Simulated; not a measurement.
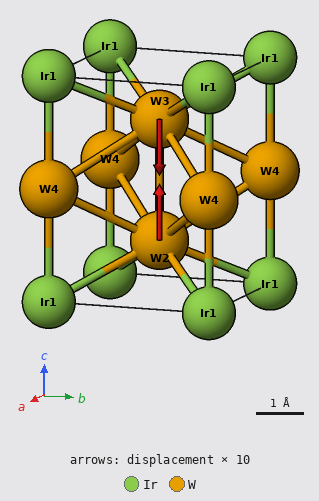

This is a relaxation of crystalline IrW₃ (a generated structure, set up in P4/mmm) (coarse preliminary run). The starting structure is drawn; red arrows show the displacements (the part carried along by the change of the cell is left out), magnified 10 times.

Style: ball-and-stick. Shown: the cell of the calculation, slightly off an axis.

Computed with an electronic-structure code, DFT PBE, scalar-relativistic, plane waves, PAW.

Input
```yaml
crystal:
  lattice:
    - [3.70578805, 0.0, 0.0]
    - [0.0, 3.70578805, 0.0]
    - [0.0, 0.0, 4.9697122]
  atoms:
    - { symbol: Ir, position: [0.0, 0.0, 0.0] }
    - { symbol: W, position: [0.5, 0.5, 0.23195844] }
    - { symbol: W, position: [0.5, 0.5, 0.76804156] }
    - { symbol: W, position: [0.0, 0.0, 0.5] }
basis:
  ecutwfc: 420
kpoints:
  mp_grid: { grid: [6, 6, 4] }
hamiltonian:
  xc: pbe
scf:
  occupations: { method: gaussian, width: 0.1 }
  lower_state_search: "off"
output:
  forces: true
  stress: true
  eigenvalues: true
relax:
  adjacent_minimum: "off"
  f_tol: 0.04
  max_steps: 70
  cell: { stress_tol: 0.4 }
```

Command:
```bash
dft run input.yaml --threads 1 --pin off --max-ram 2560MiB --backend cpu --events-out ev --progress --plain --runs-dir out
```

> Atoms of which element are displaced furthest, and by how much?

Tungsten: up to 0.13 Å, against 0.00 Å for iridium.

> What did the optimiser do to the structure, and how much energy did it gain?

Over 10 accepted moves (12 points after the start) the energy falls by 669 meV per atom. The largest force component goes from 3.8 to 0.0029 eV/Å. The pressure goes from 3.70 to −0.01 GPa. The SCF was repeated twice at an unchanged geometry on a basis and grid sized afresh for the cell, which shifted the energy by 9.5 meV per atom at most. The largest moves relative to the cell, 0.13 Å, are those of W2 and W3. W3 goes along −c. Ir stays in place. The volume changes by −7.1 %, with a = b 3.706 → 3.229 Å (−12.9 %), c 4.970 → 6.084 Å (+22.4 %). Some distances before and after: W2–W3 2.306 → 3.074 Å, Ir1–W4 2.485 → 3.042 Å, W2–W2 3.706 → 3.229 Å, W2–W3 (another image) 2.664 → 3.010 Å. The space group stays P4/mmm (No. 123). The run took 110 s on 1 thread of Intel(R) Xeon(R) Processor @ 2.50GHz (Skylake/Cascade Lake), on a shared host, peak memory 0.4 GiB.
